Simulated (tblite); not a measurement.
# Run report: Si2H3Cl3O4, geometry relaxation

- system: Si2H3Cl3O4, SMILES O[Si](O)(O)O[Si](Cl)(Cl)Cl
- method: GFN2-xTB geometry optimisation, gas phase (tblite 0.8.0)

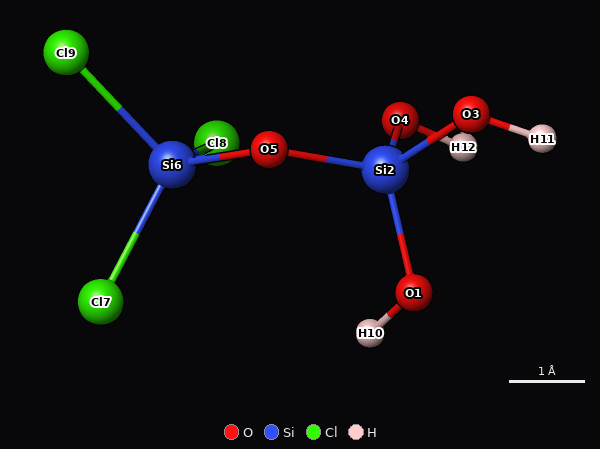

Fig. 1: The starting structure (ball-and-stick view, seen at a tilt; atoms are numbered from 1 in the order of the input). Bond lengths as drawn: Cl–Si 2.08 to 2.11 Å, H–O 0.99 to 1.01 Å and O–Si 1.69 to 1.71 Å.

Summary

```json
{"quantity": "outcome", "value": "converged"}
{"quantity": "total energy", "value": "−960.1880 eV"}
{"quantity": "hardware", "value": "1 CPU thread, shared host"}
{"quantity": "wall time", "value": "7.3 s"}
{"quantity": "peak memory", "value": "0.18 GiB"}
```

The input
```
{"job": {"kind": "relax", "xc": "GFN2-xTB", "basis": "xTB"}, "charge": 0, "multiplicity": 1}
O     -1.258513     1.539570     0.133306
Si    -0.820333    -0.022076     0.607735
O     -1.919611    -0.505495     1.799005
O     -1.032636    -1.062569    -0.725858
O      0.751670    -0.072543     1.252403
Si     2.014336    -0.124886     0.107188
Cl     2.912375     1.744198    -0.112767
Cl     1.386265    -0.925739    -1.706959
Cl     3.487566    -1.413381     0.889115
H     -0.704705     1.913819    -0.628618
H     -2.880414    -0.261498     1.581783
H     -1.891815    -0.833652    -1.150604
```

The first line tells a small driver script what to run in tblite; the rest is the geometry in Å.

Launch command:
```bash
OMP_NUM_THREADS=1 python <driver script> task.json out
```

Output
```
step      E/eV     max force
  0    -958.66550    2.762
  1    -959.14712    2.189
  2    -959.48835    1.263
  3    -959.56619    0.792
  4    -959.62209    0.608
  5    -959.65752    0.734
  6    -959.70945    0.820
  7    -959.75388    0.783
  8    -959.81057    0.565
  9    -959.84976    0.634
 10    -959.87862    0.471
 11    -959.89750    0.355
 12    -959.91564    0.310
 13    -959.93016    0.308
 14    -959.93764    0.239
 15    -959.94253    0.194
 16    -959.94856    0.242
 17    -959.95611    0.291
 18    -959.96277    0.252
 19    -959.96669    0.153
 20    -959.96938    0.183
 21    -959.97302    0.191
 22    -959.97853    0.292
 23    -959.98445    0.297
 24    -959.98944    0.233
 25    -959.99280    0.220
 26    -959.99551    0.177
 27    -959.99827    0.132
 28    -960.00188    0.185
 29    -960.00409    0.135
 30    -960.00575    0.142
 31    -960.00840    0.144
 32    -960.01200    0.185
 33    -960.01744    0.197
 34    -960.02176    0.287
 35    -960.02594    0.154
 36    -960.02815    0.287
 37    -960.03107    0.373
 38    -960.03424    0.388
 39    -960.04016    0.371
 40    -960.04890    0.328
 41    -960.05945    0.199
 42    -959.99069    2.228
 43    -960.06556    0.252
 44    -960.06883    0.172
 45    -960.06993    0.861
 46    -960.07804    0.148
 47    -960.08157    0.140
 48    -960.08886    0.762
 49    -960.09592    0.114
 50    -960.09842    0.121
 51    -960.10233    0.300
 52    -960.10514    0.117
 53    -960.11005    0.186
 54    -960.11528    0.135
 55    -960.12037    0.194
 56    -960.12447    0.145
 57    -960.12786    0.133
 58    -960.12970    0.098
 59    -960.13083    0.147
 60    -960.13181    0.126
 61    -960.13360    0.156
 62    -960.13526    0.197
 63    -960.13690    0.182
 64    -960.13780    0.161
 65    -960.13884    0.132
 66    -960.13993    0.092
 67    -960.14085    0.125
 68    -960.14159    0.049
 69    -960.14193    0.063
 70    -960.14222    0.063
 71    -960.14245    0.059
 72    -960.14298    0.069
 73    -960.14396    0.114
 74    -960.14560    0.194
 75    -960.14629    0.240
 76    -960.12754    1.189
 77    -960.14807    0.088
 78    -960.14868    0.095
 79    -960.14992    0.142
 80    -960.14718    0.701
 81    -960.15158    0.111
 82    -960.15255    0.128
 83    -960.12935    1.514
 84    -960.15573    0.095
 85    -960.15753    0.100
 86    -960.15057    1.015
 87    -960.16070    0.089
 88    -960.16216    0.099
 89    -960.16147    0.586
 90    -960.16430    0.114
 91    -960.16504    0.128
 92    -960.16657    0.305
 93    -960.16754    0.146
 94    -960.16852    0.042
 95    -960.16916    0.051
 96    -960.16986    0.074
 97    -960.17058    0.060
 98    -960.17140    0.069
 99    -960.17197    0.059
100    -960.17249    0.050
101    -960.17313    0.067
102    -960.17414    0.081
103    -960.17547    0.112
104    -960.17664    0.062
105    -960.17713    0.205
106    -960.17800    0.062
107    -960.17834    0.054
108    -960.17876    0.036
109    -960.17885    0.077
110    -960.17900    0.035
111    -960.17919    0.037
112    -960.17938    0.062
113    -960.17963    0.068
114    -960.17980    0.048
115    -960.17990    0.029
116    -960.17996    0.024
117    -960.18001    0.027
118    -960.18005    0.027
119    -960.18008    0.023
120    -960.18011    0.016
121    -960.18013    0.011
122    -960.18016    0.011
123    -960.18017    0.010
124    -960.18018    0.009
125    -960.18020    0.009
126    -960.18021    0.012
127    -960.18023    0.013
128    -960.18025    0.012
129    -960.18027    0.012
130    -960.18029    0.011
131    -960.18031    0.014
132    -960.18034    0.018
133    -960.18039    0.021
134    -960.18045    0.020
135    -960.18053    0.023
136    -960.18060    0.017
137    -960.18065    0.014
138    -960.18068    0.015
139    -960.18071    0.013
140    -960.18074    0.016
141    -960.18078    0.032
142    -960.18083    0.023
143    -960.18090    0.035
144    -960.18099    0.032
145    -960.18108    0.038
146    -960.18119    0.043
147    -960.18132    0.037
148    -960.18149    0.037
149    -960.18171    0.063
150    -960.18183    0.063
151    -960.18214    0.048
152    -960.18233    0.050
153    -960.18254    0.034
154    -960.18262    0.021
155    -960.18273    0.047
156    -960.18282    0.048
157    -960.18290    0.032
158    -960.18299    0.036
159    -960.18312    0.033
160    -960.18319    0.020
161    -960.18324    0.027
162    -960.18329    0.020
163    -960.18336    0.023
164    -960.18347    0.029
165    -960.18357    0.024
166    -960.18364    0.020
167    -960.18371    0.019
168    -960.18382    0.031
169    -960.18401    0.044
170    -960.18426    0.055
171    -960.18451    0.047
172    -960.18472    0.054
173    -960.18489    0.036
174    -960.18505    0.038
175    -960.18532    0.044
176    -960.18568    0.054
177    -960.18613    0.049
178    -960.18643    0.050
179    -960.18669    0.068
180    -960.18700    0.045
181    -960.18723    0.027
182    -960.18747    0.031
183    -960.18765    0.025
184    -960.18778    0.019
185    -960.18785    0.020
186    -960.18789    0.014
187    -960.18791    0.013
188    -960.18793    0.008
189    -960.18794    0.011
190    -960.18796    0.011
191    -960.18798    0.008
192    -960.18798    0.007
```

Trajectory as extended XYZ (Å, eV, eV/Å), 18 of the 25 frames kept, from step=0 to step=192
```
12
Properties=species:S:1:pos:R:3:forces:R:3 step=0 energy=-958.66550
O    -1.2585    1.5396    0.1333    1.8380  -0.9130  -1.2110
Si   -0.8203   -0.0221    0.6077   -1.4000  -0.1340   0.6910
O    -1.9196   -0.5055    1.7990   -0.4860   1.2230  -1.8340
O    -1.0326   -1.0626   -0.7259   -1.0850   1.7130   1.1830
O     0.7517   -0.0725    1.2524   -0.2350  -0.0750  -2.7510
Si    2.0143   -0.1249    0.1072    0.2030  -0.5440   0.7770
Cl    2.9124    1.7442   -0.1128   -0.7500  -1.0440   0.1350
Cl    1.3863   -0.9257   -1.7070    0.9820   0.6320   0.8790
Cl    3.4876   -1.4134    0.8891   -1.0750   0.8540  -0.4170
H    -0.7047    1.9138   -0.6286   -1.2150  -0.6330   1.6620
H    -2.8804   -0.2615    1.5818    2.1780  -0.4990   0.5750
H    -1.8918   -0.8337   -1.1506    1.0440  -0.5800   0.3110
12
Properties=species:S:1:pos:R:3:forces:R:3 step=8 energy=-959.81057
O    -1.2318    1.5744    0.1634    0.0710  -0.5580  -0.0610
Si   -0.9299    0.0186    0.5769    0.4710   0.0630  -0.1590
O    -1.8225   -0.3936    1.8563    0.2410   0.1850  -0.3530
O    -1.0834   -1.0281   -0.6697   -0.2890   0.4120   0.1930
O     0.6631   -0.1425    0.9456   -0.1570  -0.0090   0.0930
Si    2.0318   -0.1927    0.0963   -0.1310  -0.1700   0.1080
Cl    2.7586    1.6515   -0.0612    0.0620   0.3890   0.0690
Cl    1.6214   -0.8518   -1.7297    0.0900  -0.1570  -0.4370
Cl    3.3710   -1.3803    0.9677   -0.0810  -0.0740   0.1980
H    -0.7228    1.9351   -0.5616   -0.0780   0.1410   0.1060
H    -2.7489   -0.2693    1.6752   -0.2030  -0.0380   0.3730
H    -1.8624   -0.9455   -1.2134    0.0040  -0.1850  -0.1290
12
Properties=species:S:1:pos:R:3:forces:R:3 step=24 energy=-959.98944
O    -1.3113    1.5490    0.0638    0.1030  -0.0400  -0.0440
Si   -0.9498    0.0151    0.4456   -0.1230  -0.1210   0.1570
O    -1.6588   -0.3911    1.8272   -0.0530  -0.0370   0.0660
O    -1.2006   -1.0322   -0.7638   -0.0300   0.0580  -0.0850
O     0.6224   -0.2096    0.8027    0.0360   0.0890  -0.0800
Si    2.0447   -0.2111    0.0685    0.0790   0.0040   0.0130
Cl    2.6750    1.7010    0.0298    0.0240  -0.0370   0.0240
Cl    1.9012   -0.8721   -1.8120    0.0150  -0.0210  -0.0700
Cl    3.2208   -1.4013    1.1511    0.0120   0.0410   0.0370
H    -0.7231    2.0616   -0.4863   -0.0680   0.0190   0.0260
H    -2.5779   -0.2178    2.0026    0.0250   0.0680  -0.0200
H    -1.9985   -1.0159   -1.2834   -0.0190  -0.0220  -0.0240
12
Properties=species:S:1:pos:R:3:forces:R:3 step=32 energy=-960.01200
O    -1.3643    1.5045    0.0441    0.0150   0.0770   0.0980
Si   -0.9750   -0.0261    0.4172   -0.0510  -0.0290   0.0460
O    -1.6542   -0.4930    1.8020   -0.0880   0.0920  -0.1350
O    -1.2677   -1.0137   -0.8322    0.0380  -0.0840  -0.0200
O     0.6209   -0.1615    0.7113    0.0040  -0.0990  -0.0540
Si    2.0836   -0.2083    0.0601   -0.0060   0.0420   0.0690
Cl    2.7237    1.7027    0.0698    0.0340  -0.0700  -0.0230
Cl    1.9957   -0.8930   -1.8150    0.0480  -0.0090  -0.0180
Cl    3.2109   -1.3730    1.2311   -0.0710   0.0710  -0.0540
H    -0.7459    2.0473   -0.4394   -0.0710   0.0160   0.0240
H    -2.4779   -0.1049    2.0853    0.0840   0.0060   0.0190
H    -2.1056   -1.0051   -1.2886    0.0630  -0.0130   0.0470
12
Properties=species:S:1:pos:R:3:forces:R:3 step=48 energy=-960.08886
O    -1.4181    1.5139    0.1744    0.0460   0.0760  -0.0140
Si   -1.0145   -0.0494    0.3148   -0.0050   0.0480   0.0460
O    -1.8279   -0.5826    1.5964   -0.2390   0.4570   0.5430
O    -1.3166   -0.9673   -0.9770   -0.1740   0.0190  -0.0670
O     0.5942   -0.2039    0.5723   -0.0180   0.0160  -0.1210
Si    2.1144   -0.2157    0.0679   -0.0550  -0.0510  -0.0630
Cl    2.7447    1.6933    0.0615    0.0070   0.0160   0.0850
Cl    2.3187   -0.9178   -1.7994   -0.0910  -0.0310   0.0460
Cl    3.1028   -1.3693    1.3664   -0.0050   0.0660   0.0100
H    -0.9510    2.1316   -0.3798    0.0430  -0.0320  -0.0570
H    -2.0732    0.0681    2.2741    0.2310  -0.5650  -0.4560
H    -2.2291   -1.1252   -1.2259    0.2600  -0.0200   0.0470
12
Properties=species:S:1:pos:R:3:forces:R:3 step=56 energy=-960.12447
O    -1.3589    1.5873    0.1789   -0.0080  -0.0400   0.0460
Si   -1.0262    0.0077    0.3209   -0.0190  -0.0490  -0.0500
O    -1.8787   -0.5807    1.5542    0.0510   0.1290  -0.0430
O    -1.2839   -0.8807   -0.9976    0.0210   0.0200  -0.1020
O     0.5750   -0.1995    0.5835   -0.0180   0.0080   0.0560
Si    2.0875   -0.2214    0.0652   -0.0770   0.0250  -0.0130
Cl    2.6750    1.7029    0.1018    0.0920  -0.0430  -0.0110
Cl    2.2469   -0.9585   -1.7904   -0.0330   0.0410   0.0520
Cl    3.0777   -1.3716    1.3648    0.0290   0.0530   0.0120
H    -0.9364    2.1482   -0.4661    0.0280  -0.0600   0.0100
H    -1.9845   -0.0392    2.3321    0.0070  -0.0500   0.0390
H    -2.1492   -1.2187   -1.2015   -0.0740  -0.0330   0.0030
12
Properties=species:S:1:pos:R:3:forces:R:3 step=64 energy=-960.13780
O    -1.3502    1.5925    0.1758    0.0350   0.0190  -0.0070
Si   -1.0358    0.0102    0.3119    0.0210  -0.0010  -0.0020
O    -1.8977   -0.5805    1.5356   -0.0020   0.0950   0.0730
O    -1.2941   -0.8337   -1.0371   -0.0410  -0.0310  -0.0050
O     0.5636   -0.1904    0.6129   -0.0080   0.0160   0.0200
Si    2.0711   -0.2104    0.0787   -0.0250   0.0140   0.0040
Cl    2.7296    1.6905    0.1050   -0.0030  -0.0170  -0.0240
Cl    2.1715   -0.9592   -1.7731   -0.0020   0.0170   0.0010
Cl    3.1005   -1.3335    1.3713   -0.0030  -0.0090   0.0260
H    -0.9143    2.1197   -0.4893   -0.0180   0.0060   0.0300
H    -1.9630   -0.0805    2.3486    0.0330  -0.0960  -0.1250
H    -2.1372   -1.2489   -1.1948    0.0120  -0.0120   0.0080
12
Properties=species:S:1:pos:R:3:forces:R:3 step=80 energy=-960.14718
O    -1.2889    1.6692    0.1867    0.0510   0.0050   0.0040
Si   -1.0624    0.0746    0.2599   -0.1020   0.0220  -0.0750
O    -1.9298   -0.5454    1.4639   -0.0010  -0.0530  -0.0130
O    -1.4293   -0.6590   -1.1307   -0.4480  -0.5160   0.1570
O     0.5186   -0.2226    0.5968    0.0020   0.0270   0.0350
Si    2.0364   -0.2129    0.1028    0.0000  -0.0740  -0.0450
Cl    2.6888    1.6842    0.0846    0.0280   0.0270   0.0040
Cl    2.1417   -0.9814   -1.7473    0.0630  -0.0080   0.0660
Cl    3.0025   -1.3110    1.4692    0.0330   0.0180  -0.0650
H    -0.9011    2.1948   -0.5074   -0.0050   0.0070  -0.0160
H    -1.7560   -0.2573    2.3552   -0.0380   0.0190   0.0450
H    -1.9763   -1.4575   -1.0880    0.4170   0.5260  -0.0990
12
Properties=species:S:1:pos:R:3:forces:R:3 step=88 energy=-960.16216
O    -1.2891    1.6733    0.2007   -0.0160  -0.0020   0.0130
Si   -1.0865    0.0759    0.2594    0.0460  -0.0060   0.0050
O    -1.9179   -0.5599    1.4809    0.0000   0.0210  -0.0040
O    -1.4860   -0.6479   -1.1227   -0.0990   0.0020   0.0060
O     0.5069   -0.2238    0.5543    0.0280  -0.0070  -0.0120
Si    2.0328   -0.2149    0.0890    0.0240   0.0070   0.0110
Cl    2.6959    1.6834    0.0945   -0.0190  -0.0110  -0.0180
Cl    2.2178   -1.0000   -1.7456   -0.0040   0.0050   0.0240
Cl    2.9989   -1.3021    1.4623    0.0220  -0.0170  -0.0020
H    -0.9015    2.2008   -0.4919   -0.0050  -0.0050  -0.0190
H    -1.7615   -0.2367    2.3640   -0.0370  -0.0040   0.0220
H    -1.9658   -1.4724   -1.0991    0.0590   0.0180  -0.0260
12
Properties=species:S:1:pos:R:3:forces:R:3 step=104 energy=-960.17664
O    -1.2265    1.6920    0.2447   -0.0180  -0.0050   0.0220
Si   -1.0951    0.0881    0.2778    0.0190  -0.0050   0.0080
O    -1.9182   -0.5444    1.5074    0.0130   0.0200  -0.0430
O    -1.5862   -0.5584   -1.1137   -0.0230   0.0050   0.0470
O     0.4904   -0.3092    0.5158   -0.0040   0.0290  -0.0050
Si    2.0238   -0.2358    0.0809   -0.0200   0.0060   0.0540
Cl    2.6426    1.6746    0.0660   -0.0200   0.0130   0.0140
Cl    2.2558   -1.0164   -1.7484   -0.0020  -0.0440  -0.0430
Cl    2.9939   -1.2988    1.4702    0.0370  -0.0100   0.0030
H    -0.9466    2.2014   -0.5110   -0.0010  -0.0280   0.0010
H    -1.7842   -0.2314    2.3976    0.0150   0.0200  -0.0110
H    -1.8057   -1.4860   -1.1415    0.0060  -0.0020  -0.0480
12
Properties=species:S:1:pos:R:3:forces:R:3 step=112 energy=-960.17938
O    -1.2149    1.6921    0.2597   -0.0170  -0.0350   0.0430
Si   -1.0929    0.0876    0.2894   -0.0010  -0.0260  -0.0050
O    -1.9150   -0.5414    1.5200    0.0000   0.0090  -0.0110
O    -1.5999   -0.5349   -1.1067    0.0040  -0.0070   0.0120
O     0.4896   -0.3255    0.5226   -0.0010  -0.0040  -0.0220
Si    2.0213   -0.2465    0.0817   -0.0060   0.0100   0.0260
Cl    2.6127    1.6724    0.0654    0.0000   0.0060   0.0060
Cl    2.2548   -1.0305   -1.7498   -0.0170  -0.0180   0.0020
Cl    3.0167   -1.3029    1.4592    0.0090   0.0030  -0.0060
H    -0.9670    2.1811   -0.5188    0.0140   0.0480  -0.0370
H    -1.7953   -0.2049    2.4036    0.0110   0.0060   0.0030
H    -1.7658   -1.4711   -1.1805    0.0050   0.0080  -0.0100
12
Properties=species:S:1:pos:R:3:forces:R:3 step=128 energy=-960.18025
O    -1.2136    1.6908    0.2632   -0.0060   0.0050   0.0070
Si   -1.0954    0.0862    0.2864   -0.0030   0.0040   0.0030
O    -1.9177   -0.5358    1.5202    0.0010   0.0030   0.0050
O    -1.6049   -0.5303   -1.1105    0.0050  -0.0050  -0.0020
O     0.4848   -0.3341    0.5218    0.0010  -0.0040  -0.0010
Si    2.0168   -0.2495    0.0851    0.0050   0.0000   0.0000
Cl    2.6019    1.6707    0.0659    0.0000   0.0090  -0.0080
Cl    2.2383   -1.0489   -1.7421    0.0000  -0.0040   0.0030
Cl    3.0274   -1.2925    1.4615   -0.0040  -0.0030   0.0000
H    -0.9695    2.1919   -0.5101    0.0050  -0.0010  -0.0010
H    -1.7788   -0.2033    2.4029   -0.0030  -0.0050  -0.0010
H    -1.7450   -1.4693   -1.1985   -0.0010   0.0010  -0.0060
12
Properties=species:S:1:pos:R:3:forces:R:3 step=136 energy=-960.18060
O    -1.2221    1.6951    0.2680    0.0050  -0.0020   0.0060
Si   -1.0997    0.0909    0.2902    0.0000  -0.0110  -0.0080
O    -1.9275   -0.5365    1.5169   -0.0010  -0.0040   0.0010
O    -1.5956   -0.5228   -1.1124   -0.0070   0.0000  -0.0140
O     0.4803   -0.3293    0.5317    0.0090   0.0100   0.0050
Si    2.0092   -0.2490    0.0836    0.0090  -0.0100  -0.0010
Cl    2.5953    1.6713    0.0353   -0.0050  -0.0060  -0.0090
Cl    2.2195   -1.0755   -1.7340    0.0000   0.0070   0.0160
Cl    3.0250   -1.2762    1.4685    0.0000   0.0030  -0.0050
H    -0.9453    2.1966   -0.4941   -0.0030   0.0080   0.0020
H    -1.7766   -0.2259    2.4054   -0.0060   0.0030   0.0040
H    -1.7184   -1.4629   -1.2134   -0.0030   0.0020   0.0020
12
Properties=species:S:1:pos:R:3:forces:R:3 step=144 energy=-960.18099
O    -1.2204    1.6956    0.2841   -0.0010   0.0260  -0.0120
Si   -1.1007    0.0913    0.2949    0.0010   0.0150   0.0030
O    -1.9370   -0.5419    1.5127   -0.0010  -0.0110   0.0030
O    -1.5875   -0.5104   -1.1159    0.0060   0.0260  -0.0080
O     0.4788   -0.3260    0.5466    0.0070  -0.0120   0.0010
Si    2.0032   -0.2525    0.0830    0.0130  -0.0150  -0.0130
Cl    2.5810    1.6679   -0.0134    0.0040   0.0010   0.0010
Cl    2.2030   -1.1095   -1.7221   -0.0060   0.0010   0.0130
Cl    3.0326   -1.2575    1.4736    0.0010   0.0110   0.0000
H    -0.9312    2.2074   -0.4671   -0.0110  -0.0180   0.0230
H    -1.7943   -0.2379    2.4051   -0.0020   0.0030  -0.0130
H    -1.6833   -1.4507   -1.2356   -0.0120  -0.0290   0.0000
12
Properties=species:S:1:pos:R:3:forces:R:3 step=160 energy=-960.18319
O    -1.2485    1.6985    0.3713   -0.0090  -0.0130   0.0130
Si   -1.0942    0.0982    0.3080    0.0090  -0.0060  -0.0020
O    -1.9572   -0.6060    1.4668   -0.0110   0.0050  -0.0070
O    -1.5132   -0.4562   -1.1442   -0.0090   0.0080   0.0100
O     0.4874   -0.2940    0.5928    0.0120  -0.0030   0.0060
Si    1.9934   -0.2682    0.0667    0.0060   0.0170   0.0040
Cl    2.5601    1.6370   -0.2352   -0.0060  -0.0120  -0.0030
Cl    2.1223   -1.2922   -1.6538    0.0090  -0.0080   0.0020
Cl    3.0840   -1.1215    1.5095   -0.0020  -0.0010  -0.0010
H    -0.8708    2.2575   -0.3020   -0.0030   0.0080  -0.0180
H    -1.9085   -0.2849    2.3632    0.0090  -0.0080  -0.0080
H    -1.6108   -1.3924   -1.2975   -0.0050   0.0120   0.0040
12
Properties=species:S:1:pos:R:3:forces:R:3 step=168 energy=-960.18382
O    -1.2476    1.7035    0.3925    0.0080   0.0020   0.0170
Si   -1.0860    0.1049    0.3128   -0.0150   0.0030  -0.0110
O    -1.9627   -0.6205    1.4468   -0.0180  -0.0040   0.0120
O    -1.4961   -0.4296   -1.1489    0.0040  -0.0070  -0.0200
O     0.4923   -0.2902    0.6106    0.0030   0.0070  -0.0040
Si    1.9920   -0.2728    0.0656    0.0150   0.0180   0.0090
Cl    2.5448    1.6273   -0.2920   -0.0040  -0.0300  -0.0070
Cl    2.1067   -1.3518   -1.6218    0.0070   0.0040  -0.0080
Cl    3.1022   -1.0863    1.5160    0.0010   0.0040   0.0090
H    -0.8746    2.2720   -0.2759   -0.0040  -0.0030  -0.0070
H    -1.9258   -0.3168    2.3492    0.0090  -0.0020   0.0170
H    -1.6010   -1.3638   -1.3091   -0.0060   0.0080  -0.0070
12
Properties=species:S:1:pos:R:3:forces:R:3 step=184 energy=-960.18778
O    -1.2517    1.7118    0.5185   -0.0010  -0.0140   0.0030
Si   -1.0913    0.1241    0.3123    0.0030  -0.0130   0.0010
O    -1.9632   -0.6886    1.3910    0.0060   0.0020  -0.0020
O    -1.5037   -0.2924   -1.1871    0.0070   0.0180   0.0030
O     0.4898   -0.2825    0.5802    0.0050   0.0030  -0.0130
Si    1.9979   -0.2980    0.0600    0.0070  -0.0150   0.0010
Cl    2.5188    1.5338   -0.5795   -0.0110   0.0000   0.0000
Cl    2.1677   -1.6173   -1.4437   -0.0090   0.0110   0.0100
Cl    3.1121   -0.8495    1.6283   -0.0150   0.0040  -0.0020
H    -0.9168    2.3257   -0.1294    0.0040   0.0090  -0.0080
H    -1.8886   -0.4837    2.3191    0.0010  -0.0010  -0.0020
H    -1.6270   -1.2076   -1.4240    0.0010  -0.0030   0.0100
12
Properties=species:S:1:pos:R:3:forces:R:3 step=192 energy=-960.18798
O    -1.2490    1.7121    0.5321    0.0000  -0.0020   0.0030
Si   -1.0896    0.1264    0.3114    0.0010   0.0000  -0.0010
O    -1.9594   -0.6966    1.3838    0.0000  -0.0040  -0.0040
O    -1.5044   -0.2746   -1.1916    0.0010  -0.0010   0.0020
O     0.4907   -0.2837    0.5724   -0.0030   0.0000  -0.0030
Si    2.0005   -0.3018    0.0583   -0.0010   0.0010   0.0060
Cl    2.5129    1.5222   -0.6094   -0.0020  -0.0020  -0.0010
Cl    2.1763   -1.6448   -1.4219   -0.0010   0.0010   0.0000
Cl    3.1044   -0.8213    1.6440    0.0000   0.0010  -0.0020
H    -0.9252    2.3318   -0.1162    0.0030   0.0030  -0.0040
H    -1.8788   -0.5057    2.3142    0.0020   0.0020   0.0010
H    -1.6342   -1.1883   -1.4314    0.0000   0.0020   0.0010
```

Hardware: one thread of Intel Xeon 6975P-C. The machine was shared with other jobs.
